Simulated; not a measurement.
Run report: CH8Si, molecular dynamics (part 1 of 3)

The run: molecular dynamics of CH8Si. Method and program: RKS PBE0/def2-SVP.

It belongs to a series of runs on one base structure; here: dynamics from the highest image of the converged band.

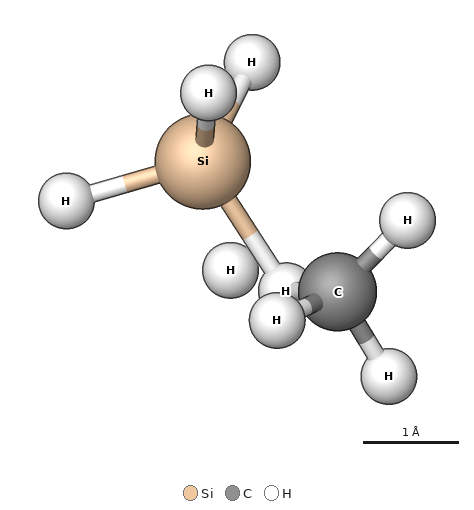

Fig. 1: The structure as given in the input (ball-and-stick view, seen at a tilt).

## The input
```yaml
crystal:
  periodic: [false, false, false]
  atoms:
    - { symbol: Si, position_ang: [-0.262828, 0.069746, 0.033164] }
    - { symbol: C, position_ang: [-0.064772, 0.023683, 2.214051] }
    - { symbol: H, position_ang: [-0.809657, 0.00098, 3.031775] }
    - { symbol: H, position_ang: [0.558578, -0.878812, 2.282091] }
    - { symbol: H, position_ang: [0.549047, 0.929515, 2.32226] }
    - { symbol: H, position_ang: [1.261753, 0.00584, 0.064567] }
    - { symbol: H, position_ang: [-0.505437, 1.394432, -0.617453] }
    - { symbol: H, position_ang: [-0.614092, -1.192964, -0.688987] }
    - { symbol: H, position_ang: [-1.911254, 0.125893, 0.546452] }
    - { symbol: H, position_ang: [-1.16674, 0.069587, 1.411781] }
basis:
  gaussian: { orbitals: def2-SVP }
hamiltonian:
  xc: pbe0
md:
  timestep: 0.5
  n_steps: 200
  ensemble: nve
  temperature: 100.0
  initial_velocities: maxwell_boltzmann
  seed: 2233
```

Hardware: 1 thread of Arm Neoverse V2, 24 GiB of memory available, shared host.

Run as:
```bash
dft run input.yaml --threads 1 --pin off --max-ram 2048MiB --backend cpu --events-out ev --progress --plain --runs-dir out
```

## The program's output
```
Engine: dft, aarch64-unknown-linux-gnu
Functional definition: PBE0
  parameter a = 0.25
  parameter kappa = 0.804
  parameter beta = 0.06672455060314922
  exchange = (1 - a)*pbe_x(kappa = kappa, mu = beta*pi^2/3) + a*exact_x
  correlation = pbe_c(beta = beta)
780 factors; integrals over basis functions are off by at most 4.0e-4 eV
mean field evaluation 1: about -9029.7817 eV, gradient 3.6e1 eV
mean field evaluation 2: about -9028.0875 eV, gradient 4.2e1 eV
mean field evaluation 4: about -9033.0328 eV, gradient 5.5e-1 eV
mean field evaluation 8: about -9033.0320 eV, gradient 6.2e-3 eV
mean field -9033.03199052 eV, -331.9578028425 hartree, gradient 4.1e-5 eV, S^2 0.000000; 0 other end points of the search recorded, 0 dependent functions left out
the calculation of the forces begins
reference -9033.03201676 eV, -331.9578038068 hartree; 14, 14 occupied and 58, 58 virtual orbitals, 780 factors
md step     0: t =     0.00 fs  T =   100.0 K  F+E_penalty+E_count = -9033.03199052 eV  E_kin = 0.103408 eV  conserved = -9032.92858252 eV  (21 SCF iters)
these checks for a lower state are left out or cut short: starts, cluster_reference, orbital_swaps, neighbouring_geometries, increment
780 factors; integrals over basis functions are off by at most 4.1e-4 eV
mean field evaluation 16: about -9033.0288 eV, gradient 2.8e-2 eV
mean field -9033.02880708 eV, -331.9576858533 hartree, gradient 1.7e-5 eV, S^2 0.000000; 0 other end points of the search recorded, 0 dependent functions left out
the calculation of the forces begins
reference -9033.02883329 eV, -331.9576868167 hartree; 14, 14 occupied and 58, 58 virtual orbitals, 780 factors
md step     1: t =     0.50 fs  T =    97.0 K  F+E_penalty+E_count = -9033.02880708 eV  E_kin = 0.100267 eV  conserved = -9032.92853977 eV  (23 SCF iters)
[... from here on the SCF iterations and repeated set-up lines of each step are left out, up to the last step ...]
md step     2: t =     1.00 fs  T =    87.7 K  F+E_penalty+E_count = -9033.01902260 eV  E_kin = 0.090643 eV  conserved = -9032.92837990 eV  (23 SCF iters)
md step     3: t =     1.50 fs  T =    74.5 K  F+E_penalty+E_count = -9033.00519510 eV  E_kin = 0.077049 eV  conserved = -9032.92814561 eV  (23 SCF iters)
md step     4: t =     2.00 fs  T =    61.0 K  F+E_penalty+E_count = -9032.99101191 eV  E_kin = 0.063100 eV  conserved = -9032.92791215 eV  (23 SCF iters)
md step     5: t =     2.50 fs  T =    50.6 K  F+E_penalty+E_count = -9032.98012490 eV  E_kin = 0.052368 eV  conserved = -9032.92775676 eV  (22 SCF iters)
md step     6: t =     3.00 fs  T =    45.7 K  F+E_penalty+E_count = -9032.97497127 eV  E_kin = 0.047249 eV  conserved = -9032.92772196 eV  (23 SCF iters)
md step     7: t =     3.50 fs  T =    46.7 K  F+E_penalty+E_count = -9032.97611708 eV  E_kin = 0.048320 eV  conserved = -9032.92779698 eV  (22 SCF iters)
md step     8: t =     4.00 fs  T =    52.7 K  F+E_penalty+E_count = -9032.98241825 eV  E_kin = 0.054493 eV  conserved = -9032.92792527 eV  (23 SCF iters)
md step     9: t =     4.50 fs  T =    61.7 K  F+E_penalty+E_count = -9032.99187881 eV  E_kin = 0.063844 eV  conserved = -9032.92803527 eV  (22 SCF iters)
md step    10: t =     5.00 fs  T =    72.2 K  F+E_penalty+E_count = -9033.00275505 eV  E_kin = 0.074683 eV  conserved = -9032.92807168 eV  (23 SCF iters)
md step    11: t =     5.50 fs  T =    83.6 K  F+E_penalty+E_count = -9033.01442891 eV  E_kin = 0.086417 eV  conserved = -9032.92801221 eV  (23 SCF iters)
md step    12: t =     6.00 fs  T =    96.6 K  F+E_penalty+E_count = -9033.02778676 eV  E_kin = 0.099920 eV  conserved = -9032.92786644 eV  (22 SCF iters)
md step    13: t =     6.50 fs  T =   113.6 K  F+E_penalty+E_count = -9033.04510411 eV  E_kin = 0.117440 eV  conserved = -9032.92766442 eV  (23 SCF iters)
md step    14: t =     7.00 fs  T =   137.5 K  F+E_penalty+E_count = -9033.06959621 eV  E_kin = 0.142148 eV  conserved = -9032.92744789 eV  (23 SCF iters)
md step    15: t =     7.50 fs  T =   171.7 K  F+E_penalty+E_count = -9033.10479562 eV  E_kin = 0.177532 eV  conserved = -9032.92726320 eV  (23 SCF iters)
md step    16: t =     8.00 fs  T =   219.2 K  F+E_penalty+E_count = -9033.15385140 eV  E_kin = 0.226686 eV  conserved = -9032.92716503 eV  (22 SCF iters)
md step    17: t =     8.50 fs  T =   281.9 K  F+E_penalty+E_count = -9033.21872950 eV  E_kin = 0.291506 eV  conserved = -9032.92722368 eV  (21 SCF iters)
md step    18: t =     9.00 fs  T =   359.5 K  F+E_penalty+E_count = -9033.29924791 eV  E_kin = 0.371727 eV  conserved = -9032.92752092 eV  (22 SCF iters)
md step    19: t =     9.50 fs  T =   448.6 K  F+E_penalty+E_count = -9033.39202222 eV  E_kin = 0.463904 eV  conserved = -9032.92811858 eV  (22 SCF iters)
md step    20: t =    10.00 fs  T =   542.4 K  F+E_penalty+E_count = -9033.48987883 eV  E_kin = 0.560929 eV  conserved = -9032.92895030 eV  (22 SCF iters)
md step    21: t =    10.50 fs  T =   632.1 K  F+E_penalty+E_count = -9033.58329933 eV  E_kin = 0.653647 eV  conserved = -9032.92965238 eV  (22 SCF iters)
md step    22: t =    11.00 fs  T =   712.3 K  F+E_penalty+E_count = -9033.66607706 eV  E_kin = 0.736531 eV  conserved = -9032.92954582 eV  (22 SCF iters)
md step    23: t =    11.50 fs  T =   789.5 K  F+E_penalty+E_count = -9033.74461846 eV  E_kin = 0.816382 eV  conserved = -9032.92823655 eV  (21 SCF iters)
md step    24: t =    12.00 fs  T =   884.7 K  F+E_penalty+E_count = -9033.84159365 eV  E_kin = 0.914900 eV  conserved = -9032.92669359 eV  (21 SCF iters)
md step    25: t =    12.50 fs  T =  1018.9 K  F+E_penalty+E_count = -9033.98037680 eV  E_kin = 1.053574 eV  conserved = -9032.92680312 eV  (21 SCF iters)
md step    26: t =    13.00 fs  T =  1189.6 K  F+E_penalty+E_count = -9034.15893726 eV  E_kin = 1.230137 eV  conserved = -9032.92880068 eV  (21 SCF iters)
md step    27: t =    13.50 fs  T =  1369.6 K  F+E_penalty+E_count = -9034.34710564 eV  E_kin = 1.416277 eV  conserved = -9032.93082894 eV  (22 SCF iters)
md step    28: t =    14.00 fs  T =  1529.0 K  F+E_penalty+E_count = -9034.51263887 eV  E_kin = 1.581148 eV  conserved = -9032.93149048 eV  (22 SCF iters)
md step    29: t =    14.50 fs  T =  1655.3 K  F+E_penalty+E_count = -9034.64262417 eV  E_kin = 1.711702 eV  conserved = -9032.93092246 eV  (22 SCF iters)
md step    30: t =    15.00 fs  T =  1753.7 K  F+E_penalty+E_count = -9034.74335347 eV  E_kin = 1.813487 eV  conserved = -9032.92986603 eV  (22 SCF iters)
md step    31: t =    15.50 fs  T =  1838.3 K  F+E_penalty+E_count = -9034.82985786 eV  E_kin = 1.900977 eV  conserved = -9032.92888044 eV  (22 SCF iters)
md step    32: t =    16.00 fs  T =  1923.2 K  F+E_penalty+E_count = -9034.91695949 eV  E_kin = 1.988714 eV  conserved = -9032.92824518 eV  (21 SCF iters)
md step    33: t =    16.50 fs  T =  2017.5 K  F+E_penalty+E_count = -9035.01433454 eV  E_kin = 2.086229 eV  conserved = -9032.92810571 eV  (21 SCF iters)
md step    34: t =    17.00 fs  T =  2123.0 K  F+E_penalty+E_count = -9035.12389244 eV  E_kin = 2.195327 eV  conserved = -9032.92856540 eV  (21 SCF iters)
md step    35: t =    17.50 fs  T =  2232.5 K  F+E_penalty+E_count = -9035.23825161 eV  E_kin = 2.308622 eV  conserved = -9032.92963001 eV  (21 SCF iters)
md step    36: t =    18.00 fs  T =  2330.8 K  F+E_penalty+E_count = -9035.34125131 eV  E_kin = 2.410271 eV  conserved = -9032.93098047 eV  (21 SCF iters)
md step    37: t =    18.50 fs  T =  2400.3 K  F+E_penalty+E_count = -9035.41380318 eV  E_kin = 2.482096 eV  conserved = -9032.93170687 eV  (21 SCF iters)
md step    38: t =    19.00 fs  T =  2434.6 K  F+E_penalty+E_count = -9035.44818533 eV  E_kin = 2.517585 eV  conserved = -9032.93060075 eV  (21 SCF iters)
md step    39: t =    19.50 fs  T =  2453.0 K  F+E_penalty+E_count = -9035.46444012 eV  E_kin = 2.536617 eV  conserved = -9032.92782276 eV  (22 SCF iters)
md step    40: t =    20.00 fs  T =  2493.5 K  F+E_penalty+E_count = -9035.50467642 eV  E_kin = 2.578477 eV  conserved = -9032.92619986 eV  (21 SCF iters)
md step    41: t =    20.50 fs  T =  2576.3 K  F+E_penalty+E_count = -9035.59206663 eV  E_kin = 2.664136 eV  conserved = -9032.92793048 eV  (21 SCF iters)
md step    42: t =    21.00 fs  T =  2679.0 K  F+E_penalty+E_count = -9035.70128338 eV  E_kin = 2.770328 eV  conserved = -9032.93095491 eV  (22 SCF iters)
md step    43: t =    21.50 fs  T =  2760.0 K  F+E_penalty+E_count = -9035.78634172 eV  E_kin = 2.854049 eV  conserved = -9032.93229223 eV  (21 SCF iters)
md step    44: t =    22.00 fs  T =  2796.8 K  F+E_penalty+E_count = -9035.82368307 eV  E_kin = 2.892094 eV  conserved = -9032.93158899 eV  (21 SCF iters)
md step    45: t =    22.50 fs  T =  2795.4 K  F+E_penalty+E_count = -9035.82068936 eV  E_kin = 2.890673 eV  conserved = -9032.93001627 eV  (21 SCF iters)
md step    46: t =    23.00 fs  T =  2776.8 K  F+E_penalty+E_count = -9035.79995035 eV  E_kin = 2.871394 eV  conserved = -9032.92855613 eV  (22 SCF iters)
md step    47: t =    23.50 fs  T =  2762.0 K  F+E_penalty+E_count = -9035.78379005 eV  E_kin = 2.856130 eV  conserved = -9032.92766022 eV  (20 SCF iters)
md step    48: t =    24.00 fs  T =  2764.6 K  F+E_penalty+E_count = -9035.78626627 eV  E_kin = 2.858788 eV  conserved = -9032.92747856 eV  (20 SCF iters)
md step    49: t =    24.50 fs  T =  2787.1 K  F+E_penalty+E_count = -9035.81017629 eV  E_kin = 2.882127 eV  conserved = -9032.92804926 eV  (22 SCF iters)
md step    50: t =    25.00 fs  T =  2820.9 K  F+E_penalty+E_count = -9035.84638693 eV  E_kin = 2.917079 eV  conserved = -9032.92930789 eV  (21 SCF iters)
md step    51: t =    25.50 fs  T =  2847.4 K  F+E_penalty+E_count = -9035.87532908 eV  E_kin = 2.944395 eV  conserved = -9032.93093382 eV  (21 SCF iters)
md step    52: t =    26.00 fs  T =  2843.9 K  F+E_penalty+E_count = -9035.87295596 eV  E_kin = 2.940866 eV  conserved = -9032.93209043 eV  (22 SCF iters)
md step    53: t =    26.50 fs  T =  2797.4 K  F+E_penalty+E_count = -9035.82429898 eV  E_kin = 2.892766 eV  conserved = -9032.93153248 eV  (21 SCF iters)
md step    54: t =    27.00 fs  T =  2719.6 K  F+E_penalty+E_count = -9035.74118491 eV  E_kin = 2.812246 eV  conserved = -9032.92893918 eV  (21 SCF iters)
md step    55: t =    27.50 fs  T =  2647.1 K  F+E_penalty+E_count = -9035.66386735 eV  E_kin = 2.737280 eV  conserved = -9032.92658728 eV  (21 SCF iters)
md step    56: t =    28.00 fs  T =  2610.5 K  F+E_penalty+E_count = -9035.62676580 eV  E_kin = 2.699496 eV  conserved = -9032.92726980 eV  (22 SCF iters)
md step    57: t =    28.50 fs  T =  2601.8 K  F+E_penalty+E_count = -9035.62038355 eV  E_kin = 2.690434 eV  conserved = -9032.92994969 eV  (22 SCF iters)
md step    58: t =    29.00 fs  T =  2585.5 K  F+E_penalty+E_count = -9035.60512747 eV  E_kin = 2.673595 eV  conserved = -9032.93153274 eV  (22 SCF iters)
md step    59: t =    29.50 fs  T =  2537.3 K  F+E_penalty+E_count = -9035.55481927 eV  E_kin = 2.623725 eV  conserved = -9032.93109392 eV  (22 SCF iters)
md step    60: t =    30.00 fs  T =  2459.6 K  F+E_penalty+E_count = -9035.47301384 eV  E_kin = 2.543377 eV  conserved = -9032.92963703 eV  (23 SCF iters)
md step    61: t =    30.50 fs  T =  2371.3 K  F+E_penalty+E_count = -9035.38036129 eV  E_kin = 2.452135 eV  conserved = -9032.92822649 eV  (22 SCF iters)
md step    62: t =    31.00 fs  T =  2292.9 K  F+E_penalty+E_count = -9035.29840242 eV  E_kin = 2.371045 eV  conserved = -9032.92735753 eV  (22 SCF iters)
md step    63: t =    31.50 fs  T =  2237.5 K  F+E_penalty+E_count = -9035.24094579 eV  E_kin = 2.313803 eV  conserved = -9032.92714314 eV  (22 SCF iters)
md step    64: t =    32.00 fs  T =  2208.7 K  F+E_penalty+E_count = -9035.21153580 eV  E_kin = 2.283972 eV  conserved = -9032.92756385 eV  (22 SCF iters)
md step    65: t =    32.50 fs  T =  2200.0 K  F+E_penalty+E_count = -9035.20352408 eV  E_kin = 2.274966 eV  conserved = -9032.92855790 eV  (22 SCF iters)
md step    66: t =    33.00 fs  T =  2196.6 K  F+E_penalty+E_count = -9035.20140732 eV  E_kin = 2.271492 eV  conserved = -9032.92991505 eV  (22 SCF iters)
md step    67: t =    33.50 fs  T =  2179.6 K  F+E_penalty+E_count = -9035.18495416 eV  E_kin = 2.253930 eV  conserved = -9032.93102421 eV  (22 SCF iters)
md step    68: t =    34.00 fs  T =  2135.9 K  F+E_penalty+E_count = -9035.13945300 eV  E_kin = 2.208658 eV  conserved = -9032.93079483 eV  (21 SCF iters)
md step    69: t =    34.50 fs  T =  2072.6 K  F+E_penalty+E_count = -9035.07180910 eV  E_kin = 2.143258 eV  conserved = -9032.92855114 eV  (22 SCF iters)
md step    70: t =    35.00 fs  T =  2022.9 K  F+E_penalty+E_count = -9035.01776298 eV  E_kin = 2.091873 eV  conserved = -9032.92588992 eV  (22 SCF iters)
md step    71: t =    35.50 fs  T =  2021.5 K  F+E_penalty+E_count = -9035.01635898 eV  E_kin = 2.090429 eV  conserved = -9032.92593034 eV  (22 SCF iters)
md step    72: t =    36.00 fs  T =  2067.6 K  F+E_penalty+E_count = -9035.06682070 eV  E_kin = 2.138073 eV  conserved = -9032.92874812 eV  (22 SCF iters)
md step    73: t =    36.50 fs  T =  2124.0 K  F+E_penalty+E_count = -9035.12762476 eV  E_kin = 2.196433 eV  conserved = -9032.93119165 eV  (22 SCF iters)
md step    74: t =    37.00 fs  T =  2155.1 K  F+E_penalty+E_count = -9035.16002129 eV  E_kin = 2.228522 eV  conserved = -9032.93149966 eV  (21 SCF iters)
md step    75: t =    37.50 fs  T =  2152.2 K  F+E_penalty+E_count = -9035.15583162 eV  E_kin = 2.225528 eV  conserved = -9032.93030343 eV  (21 SCF iters)
md step    76: t =    38.00 fs  T =  2129.6 K  F+E_penalty+E_count = -9035.13096375 eV  E_kin = 2.202192 eV  conserved = -9032.92877200 eV  (22 SCF iters)
md step    77: t =    38.50 fs  T =  2108.8 K  F+E_penalty+E_count = -9035.10829372 eV  E_kin = 2.180699 eV  conserved = -9032.92759436 eV  (22 SCF iters)
md step    78: t =    39.00 fs  T =  2107.4 K  F+E_penalty+E_count = -9035.10620234 eV  E_kin = 2.179178 eV  conserved = -9032.92702416 eV  (22 SCF iters)
md step    79: t =    39.50 fs  T =  2133.9 K  F+E_penalty+E_count = -9035.13371897 eV  E_kin = 2.206580 eV  conserved = -9032.92713902 eV  (22 SCF iters)
md step    80: t =    40.00 fs  T =  2186.5 K  F+E_penalty+E_count = -9035.18891791 eV  E_kin = 2.260966 eV  conserved = -9032.92795161 eV  (22 SCF iters)
md step    81: t =    40.50 fs  T =  2252.8 K  F+E_penalty+E_count = -9035.25888143 eV  E_kin = 2.329532 eV  conserved = -9032.92934922 eV  (22 SCF iters)
md step    82: t =    41.00 fs  T =  2312.5 K  F+E_penalty+E_count = -9035.32220163 eV  E_kin = 2.391346 eV  conserved = -9032.93085579 eV  (23 SCF iters)
md step    83: t =    41.50 fs  T =  2346.0 K  F+E_penalty+E_count = -9035.35735159 eV  E_kin = 2.425931 eV  conserved = -9032.93142106 eV  (21 SCF iters)
md step    84: t =    42.00 fs  T =  2348.8 K  F+E_penalty+E_count = -9035.35878252 eV  E_kin = 2.428799 eV  conserved = -9032.92998394 eV  (22 SCF iters)
md step    85: t =    42.50 fs  T =  2343.5 K  F+E_penalty+E_count = -9035.35062077 eV  E_kin = 2.423331 eV  conserved = -9032.92728966 eV  (22 SCF iters)
md step    86: t =    43.00 fs  T =  2365.9 K  F+E_penalty+E_count = -9035.37288388 eV  E_kin = 2.446518 eV  conserved = -9032.92636635 eV  (22 SCF iters)
md step    87: t =    43.50 fs  T =  2427.4 K  F+E_penalty+E_count = -9035.43867076 eV  E_kin = 2.510169 eV  conserved = -9032.92850151 eV  (22 SCF iters)
md step    88: t =    44.00 fs  T =  2500.6 K  F+E_penalty+E_count = -9035.51693977 eV  E_kin = 2.585861 eV  conserved = -9032.93107834 eV  (22 SCF iters)
md step    89: t =    44.50 fs  T =  2549.4 K  F+E_penalty+E_count = -9035.56801178 eV  E_kin = 2.636292 eV  conserved = -9032.93171949 eV  (22 SCF iters)
md step    90: t =    45.00 fs  T =  2561.0 K  F+E_penalty+E_count = -9035.57890461 eV  E_kin = 2.648252 eV  conserved = -9032.93065238 eV  (22 SCF iters)
md step    91: t =    45.50 fs  T =  2547.2 K  F+E_penalty+E_count = -9035.56311451 eV  E_kin = 2.634002 eV  conserved = -9032.92911218 eV  (22 SCF iters)
md step    92: t =    46.00 fs  T =  2529.1 K  F+E_penalty+E_count = -9035.54320389 eV  E_kin = 2.615270 eV  conserved = -9032.92793379 eV  (22 SCF iters)
md step    93: t =    46.50 fs  T =  2523.9 K  F+E_penalty+E_count = -9035.53736872 eV  E_kin = 2.609964 eV  conserved = -9032.92740513 eV  (22 SCF iters)
md step    94: t =    47.00 fs  T =  2539.9 K  F+E_penalty+E_count = -9035.55399825 eV  E_kin = 2.626451 eV  conserved = -9032.92754681 eV  (22 SCF iters)
md step    95: t =    47.50 fs  T =  2574.7 K  F+E_penalty+E_count = -9035.59079281 eV  E_kin = 2.662481 eV  conserved = -9032.92831174 eV  (22 SCF iters)
md step    96: t =    48.00 fs  T =  2616.8 K  F+E_penalty+E_count = -9035.63553242 eV  E_kin = 2.705939 eV  conserved = -9032.92959325 eV  (22 SCF iters)
md step    97: t =    48.50 fs  T =  2647.1 K  F+E_penalty+E_count = -9035.66837810 eV  E_kin = 2.737345 eV  conserved = -9032.93103350 eV  (21 SCF iters)
md step    98: t =    49.00 fs  T =  2646.5 K  F+E_penalty+E_count = -9035.66842645 eV  E_kin = 2.736664 eV  conserved = -9032.93176283 eV  (21 SCF iters)
md step    99: t =    49.50 fs  T =  2608.0 K  F+E_penalty+E_count = -9035.62752854 eV  E_kin = 2.696890 eV  conserved = -9032.93063830 eV  (21 SCF iters)
md step   100: t =    50.00 fs  T =  2551.2 K  F+E_penalty+E_count = -9035.56591831 eV  E_kin = 2.638138 eV  conserved = -9032.92777981 eV  (21 SCF iters)
md step   101: t =    50.50 fs  T =  2515.6 K  F+E_penalty+E_count = -9035.52722438 eV  E_kin = 2.601344 eV  conserved = -9032.92588008 eV  (22 SCF iters)
md step   102: t =    51.00 fs  T =  2525.8 K  F+E_penalty+E_count = -9035.53907641 eV  E_kin = 2.611830 eV  conserved = -9032.92724651 eV  (22 SCF iters)
md step   103: t =    51.50 fs  T =  2564.4 K  F+E_penalty+E_count = -9035.58189776 eV  E_kin = 2.651796 eV  conserved = -9032.93010204 eV  (22 SCF iters)
md step   104: t =    52.00 fs  T =  2592.9 K  F+E_penalty+E_count = -9035.61276781 eV  E_kin = 2.681259 eV  conserved = -9032.93150887 eV  (22 SCF iters)
md step   105: t =    52.50 fs  T =  2588.4 K  F+E_penalty+E_count = -9035.60754506 eV  E_kin = 2.676562 eV  conserved = -9032.93098273 eV  (22 SCF iters)
md step   106: t =    53.00 fs  T =  2554.4 K  F+E_penalty+E_count = -9035.57109408 eV  E_kin = 2.641489 eV  conserved = -9032.92960556 eV  (22 SCF iters)
md step   107: t =    53.50 fs  T =  2509.2 K  F+E_penalty+E_count = -9035.52300944 eV  E_kin = 2.594693 eV  conserved = -9032.92831671 eV  (22 SCF iters)
```

Time and hardware: the PBE0/def2-SVP dynamics run behind this (10 atoms in its input) took 4.5 min on one thread of Arm Neoverse V2. The machine was shared, so the time is rough. The program was a development build.
